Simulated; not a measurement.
# Simulated STM of Co monolayer on Hf(0001), started ferromagnetic, part 3 of 5

Aim: Tersoff-Hamann images and vacuum spectra of Co monolayer on Hf(0001), started ferromagnetic.

Plane-wave DFT, PBE, built-in PAW (the session's first sound run).

So far, work function, upper face (eV): step 2 (relaxing the slab) 4.08.

### 3. Images and spectra (continued)

Level of this step: plane-wave DFT, PBE, built-in PAW; Tersoff-Hamann images.

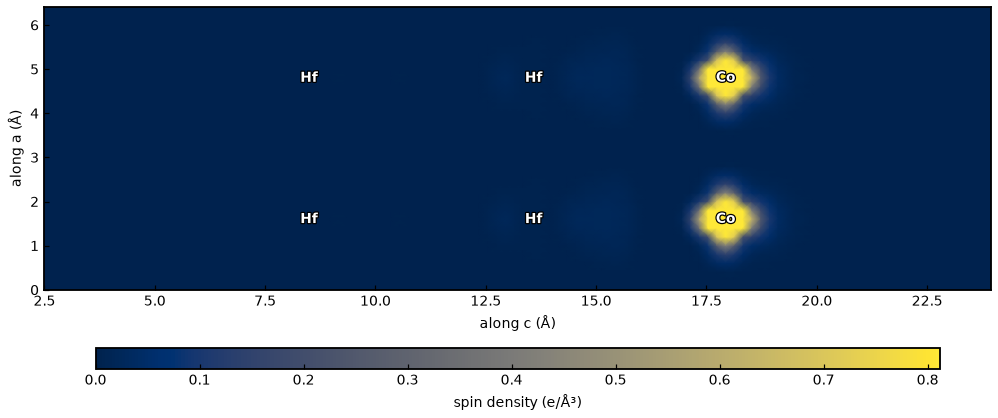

Spin density in the ca plane at fractional y = 0.000, with atoms of Hf and Co within 0.2 Å of it. The map starts off the cell's origin, so that atoms lie inside it. The far vacuum is left out of the map.

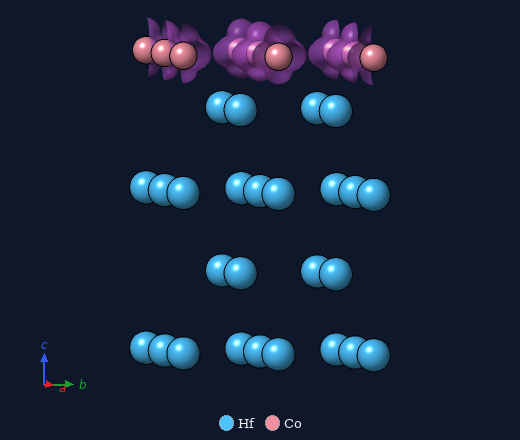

Surface of spin density = 0.085 e/Å³, which holds about 70 % of the integral of its size. 1×2×1 cells are drawn.

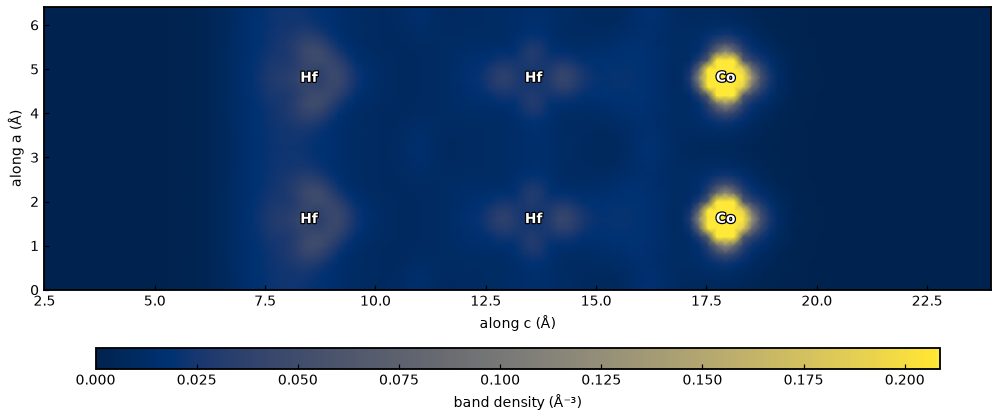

Band density in the ca plane at fractional y = 0.000, with atoms of Hf and Co within 0.2 Å of it. The map starts off the cell's origin, so that atoms lie inside it. The far vacuum is left out of the map.

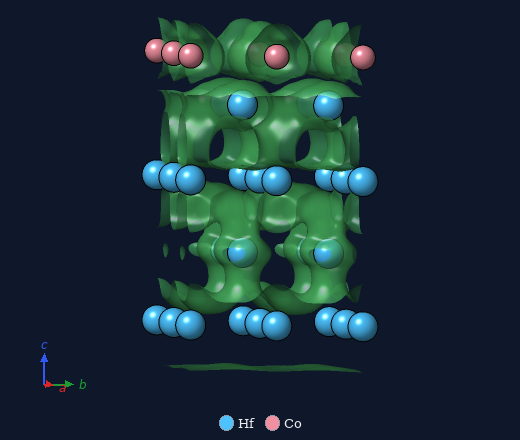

Surface of band density = 0.013 Å⁻³, which holds about 70 % of the integral of its size. 1×2×1 cells are drawn.

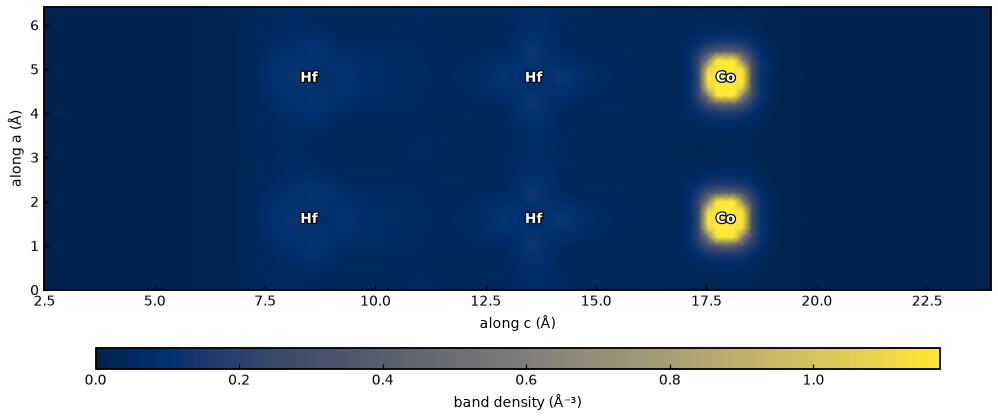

Band density in the ca plane at fractional y = 0.000, with atoms of Hf and Co within 0.2 Å of it. The map starts off the cell's origin, so that atoms lie inside it. The far vacuum is left out of the map.

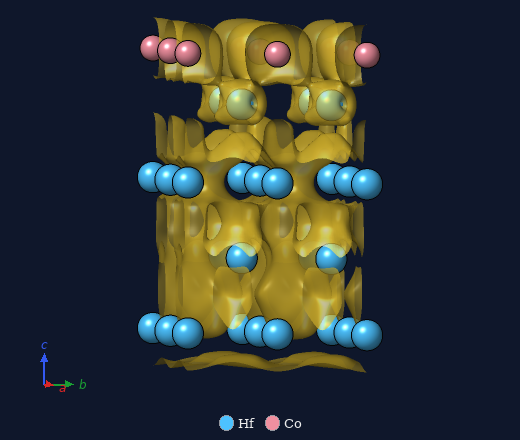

Surface of band density = 0.046 Å⁻³, which holds about 70 % of the integral of its size. 1×2×1 cells are drawn.

By hand: a state at energy E under a flat barrier decays with κ = 0.512 √(barrier in eV) Å⁻¹. For the window at +0.3 V the mean barrier is 4.09 − (+0.15) = 3.94 eV, so κ = 1.02 Å⁻¹ for states at the zone centre; the fit gives 1.07 Å⁻¹. It is larger, as for states with momentum along the surface, which decay faster.

Over the biases and setpoints the corrugation runs from 0.0091 to 0.076 Å.

### 4. Another functional: hamiltonian.xc = "rpbe"

This step: plane-wave DFT, RPBE, built-in PAW; Tersoff-Hamann images, but for the change named below.

The geometry is kept and the functional is RPBE; other changes against the main runs: but for the change named below files.

File input.yaml:

```yaml
crystal:
  lattice:
    - [6.4, 0.0, 0.0]
    - [1.6, 2.7712812921, 0.0]
    - [0.0, 0.0, 26.6995584]
  atoms:
    - { symbol: Hf, position: [0.0, 0.0, 0.3183573253] }
    - { symbol: Hf, position: [0.5, 0.0, 0.3183573253] }
    - { symbol: Hf, position: [0.33333333, 0.66666667, 0.4131603914] }
    - { symbol: Hf, position: [0.83333333, 0.66666667, 0.4131603914] }
    - { symbol: Hf, position: [1.62e-08, -1.62e-08, 0.508971706] }
    - { symbol: Hf, position: [0.5000000162, -1.62e-08, 0.508971706] }
    - { symbol: Hf, position: [0.3333333629, 0.6666666371, 0.6070884256] }
    - { symbol: Hf, position: [0.8333333629, 0.6666666371, 0.6070884256] }
    - { symbol: Co, position: [3.55e-08, -3.55e-08, 0.6719077996], spin: 3.0 }
    - { symbol: Co, position: [0.5000000355, -3.55e-08, 0.6719077996], spin: 3.0 }
magnetization:
  spin_polarized: true
kpoints:
  mp_grid: { grid: [12, 24, 1] }
hamiltonian:
  xc: rpbe
scf:
  occupations: { method: fermi_dirac, width: 0.05 }
  convergence: { dr2_threshold: 1.0e-09 }
  n_extra_bands: 22
efield:
  axis: 3
  dipole_correction: true
  ramp_position: 0.97
  ramp_width: 0.06
output:
  band_densities: [{ e_range: [-1.0, 0] }, { e_range: [0, 1.0] }]
  write_potential: true
  write_density: true
  volumetric_format: npy
```

Launch:

```console
$ dft run input.yaml --threads 4 --pin off --max-ram 12288MiB --backend cpu --events-out ev --progress --plain --runs-dir out
```

Numbers of over 12 decimals in the logs are rounded to 6 here.

The log of the run:

```text
[...]
Crystal: 10 atoms, lattice volume = 473.549 Å³
Basis set: ecut = 420 eV, 9297 PW (Γ)
Bands: 143, of which v1, the nominal top of the filled ones, is band 121 counted from 1 (120 counted from 0)
Symmetry: 4 space group operations
k-points: 85 of 288 (time reversal used)
[...]
Starting moments: Σ|m| = 6 μB on 2 of 10 sites
[...]
SCF iter   1: F=—  HF=-136130.567606 eV  |F-HF|=—  |Δ(HF+E_count)|=         —  Δρ=4.13e-2 (↑3.60e-2 ↓4.13e-2)  dr2=8.51e1  dr2_m=5.26e0  M=2.972 μB ∫|m|=3.928 μB  β_m=0.59  ethr=3.10e-3  p=-0.000 e·Å  D=-6.75e-9 V/Å  ΔV_dip=0.00 eV  dr2_dipole=2.35e1  V_vac-E_F(+/−)=6.64/6.64 eV  ⟨swp⟩=7.5  Hψ=81202  notcnv=0  defer=89
[...]
SCF iter  34: F=-136128.146964 eV  HF=-136128.146964 eV  |F-HF|=1.02e-9  |Δ(HF+E_count)|=   1.08e-9  Δρ=1.44e-7 (↑6.78e-8 ↓1.44e-7)  dr2=6.46e-10  dr2_m=2.12e-11  M=3.510 μB ∫|m|=4.457 μB  ethr=1.00e-12  p=0.028 e·Å  D=1.06e-2 V/Å  ΔV_dip=-0.28 eV  dr2_dipole=2.99e-10  V_vac-E_F(+/−)=3.90/4.18 eV  ⟨swp⟩=11.2  Hψ=98202  notcnv=0
SCF 1 converged in 34 iterations: F = -136128.146964 eV  dr2 = 6.46e-10
[...]
at 5 of the mixer's solves, the last at iteration 18, it left a direction of its history that read negative out of its fit and stepped the other way along it
[...]
SCF converged after 34 iterations
Magnetization: 3.5101 μB (122.7551 up, 119.2449 down)
Absolute magnetization: 4.4660 μB (∫|ρ↑−ρ↓|, with the PAW one-centre terms)
[...]
Per-site moments (μB) at R_I (Å): [(0.210178, 1.292666), (0.210178, 1.292666), (-0.014852, 1.292666), (-0.014852, 1.292666), (0.056595, 1.301652), (0.056595, 1.301652), (-0.062049, 1.044243), (-0.062049, 1.044243), (1.343092, 1.044243), (1.343092, 1.044243)]
Free energy (F): -136128.146964 eV
[...]
Internal energy: -136128.052273 eV  (E = F + TS)
E sigma→0 (E₀):  -136128.099618 eV
Entropy (-TS):   -0.094690 eV (-9.469 meV/atom)
Fermi energy:    6.152370 eV
Dipole field:    D = 0.010639 V/Å  (p = 0.027841 e·Å, saw-weighted, corrected)
Work function:   Φ+ = 3.8951 eV   Φ− = 4.1792 eV
[...]
--- Band table (eV; the first three rows and the last of 170) ---
  k-point 0 ↑: bands = [... 117 lower, 5.2857, 5.8418, 5.9045, 6.3402, 6.4711, 6.5841, 7.2346, 7.3080, ... 18 higher]
  k-point 1 ↑: bands = [... 117 lower, 5.3028, 5.8681, 5.9015, 6.3226, 6.4154, 6.5725, 7.1525, 7.1703, ... 18 higher]
  k-point 2 ↑: bands = [... 117 lower, 5.3423, 5.8844, 5.9294, 6.2600, 6.2612, 6.5471, 6.9387, 6.9574, ... 18 higher]
  k-point 84 ↓: bands = [... 117 lower, 5.5914, 5.8185, 5.8185, 6.2765, 6.2765, 6.4494, 6.4494, 6.7422, ... 18 higher]
--- Band densities, each state counted as filled ---
  window                                       electrons  max residual (eV)  cut levels
  e_range: [-1, 0]                   6.104167 + 7.902778             2.0e-6           0
  e_range: [0, 1]                    5.642361 + 7.590278             5.0e-4           0
```

It took 31 min on 4 threads of Arm Neoverse V1, shared host; peak memory 9.9 GiB; 2 h of CPU time.

Numbers from this step:

```
energy at zero smearing        : -136128.0996 eV
total moment                   : 3.510 μB
work function, upper face      : 3.895 eV
work function, lower face      : 4.179 eV
dipole along the normal        : 0.02784 e·Å
decay constant at -1 V         : 1.142 Å⁻¹
decay constant at +1 V         : 0.9388 Å⁻¹
step between the vacuum levels : -0.2840 eV
```

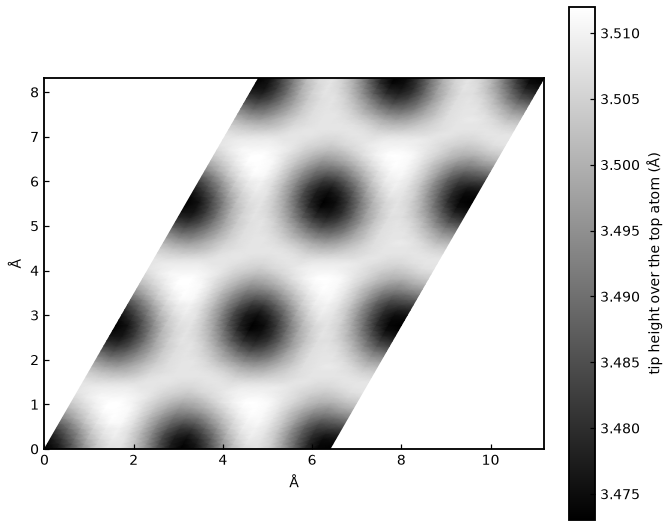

Tip height over the top atom over a1 and a2. Constant current at the density 6.207e-05 e/Å^3, sample bias -1 V. The cell is repeated, with its origin at the lower left corner.

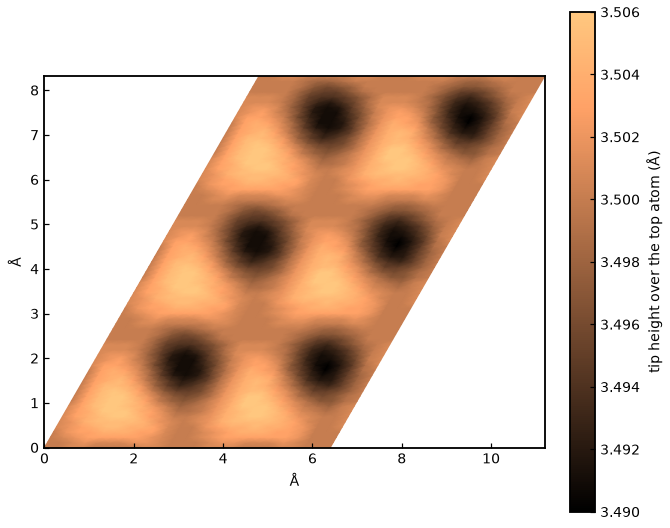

Tip height over the top atom over a1 and a2. Constant current at the density 6.319e-05 e/Å^3, sample bias -1 V, tip polarisation 0.4 along the up spin. The cell is repeated, with its origin at the lower left corner.

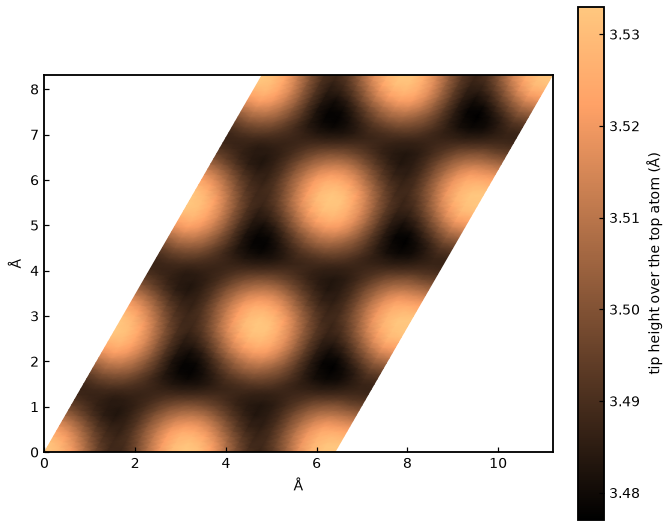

Tip height over the top atom over a1 and a2. Constant current at the density 2.580e-04 e/Å^3, sample bias +1 V. The cell is repeated, with its origin at the lower left corner.

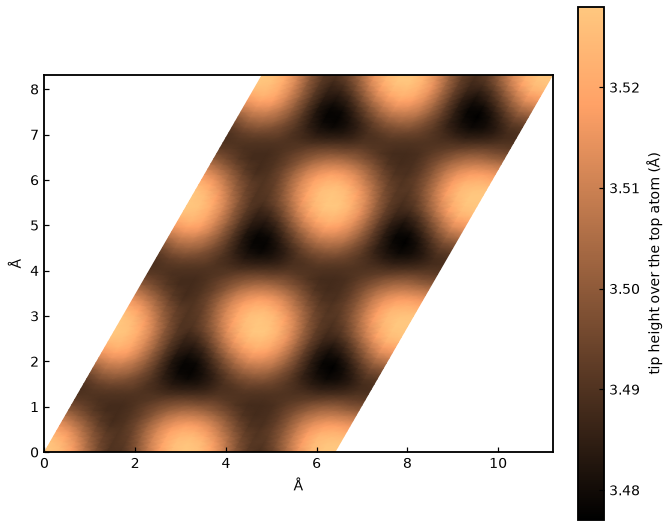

Tip height over the top atom over a1 and a2. Constant current at the density 2.180e-04 e/Å^3, sample bias +1 V, tip polarisation 0.4 along the up spin. The cell is repeated, with its origin at the lower left corner.

Site moment by atom:

```csv
atom,site moment (μB)
Hf1,0.21
Hf2,0.21
Hf3,-0.01
Hf4,-0.01
Hf5,0.06
Hf6,0.06
Hf7,-0.06
Hf8,-0.06
Co9,1.34
Co10,1.34
```

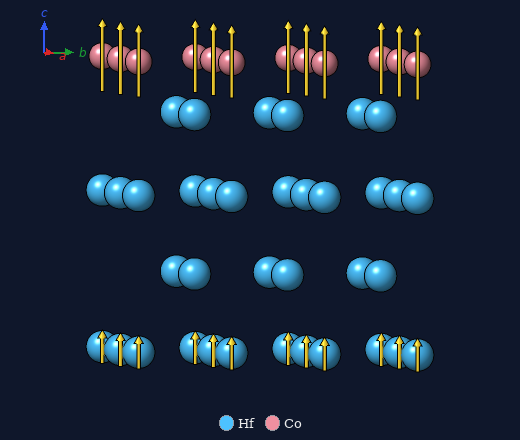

Site moment as arrows, the longest 1.34 μB. Up and down stand for the sign. Arrows give size and sign along the axis of quantisation, drawn up and down the page. Each arrow also spans its atom, so small moments look longer than they are. 1×3×1 cells are drawn. Some periodic images of atoms are drawn too.

The work function comes to 3.90 eV, -0.20 eV from the first level.

(Part 3 of 5 ends here.)

[Logs are printed without paths, hosts, clocks, repeated set-up lines and the standing remarks that a program may print on its own settings, such as how far it seeks lower states.]

[Hosts, paths, dates, database ids (printed as entryN), source tags and the programs' standing remarks are cut or masked in the printed files.]
